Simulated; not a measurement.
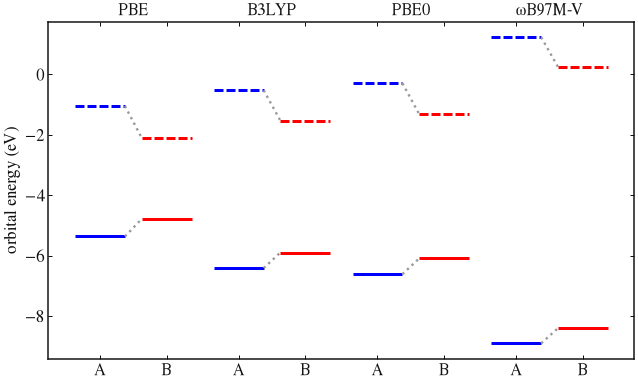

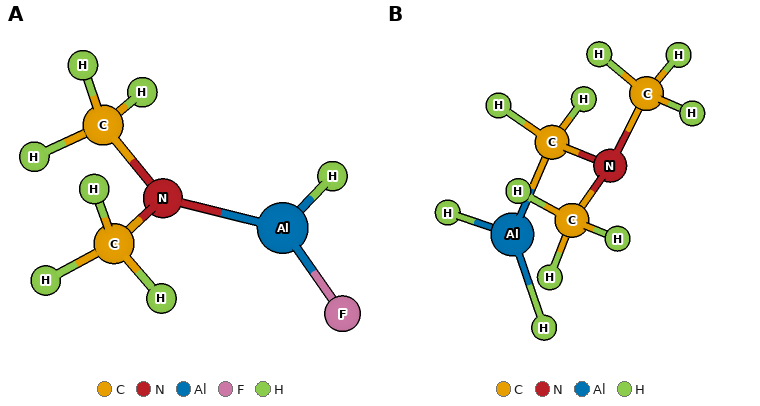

One change: A, C₂H₇AlFN (SMILES C[N](C)[AlH][F]), becomes B, C₃H₁₀AlN (SMILES CN(C)[CH2][AlH2]). AlHF (bound through Al) on N is replaced by CH₄Al (bound through C). HOMO (solid) and LUMO (dashed) computed in def2-TZVPP at PBE0-D4/def2-TZVP geometries, both minima by their frequencies, gas phase. Empty levels above zero depend strongly on the basis.

What does the change do to HOMO and LUMO?

Answer. PBE: the HOMO rises by 0.58 eV, the LUMO falls by 1.05 eV, and the separation goes from 4.32 to 2.69 eV. B3LYP: the HOMO rises by 0.52 eV, the LUMO falls by 1.01 eV, and the separation goes from 5.89 to 4.37 eV. PBE0: the HOMO rises by 0.52 eV, the LUMO falls by 1.02 eV, and the separation goes from 6.32 to 4.79 eV. ωB97M-V: the HOMO rises by 0.50 eV, the LUMO falls by 0.98 eV, and the separation goes from 10.14 to 8.66 eV.

Do the functionals agree on the effect?

Answer. They agree on the direction for both levels; the HOMO shift lies between 0.50 and 0.58 eV and the LUMO shift between −1.05 and −0.98 eV, while the separations themselves differ by up to 6.0 eV between functionals.

Known limits of this run: one conformer of each flexible molecule.
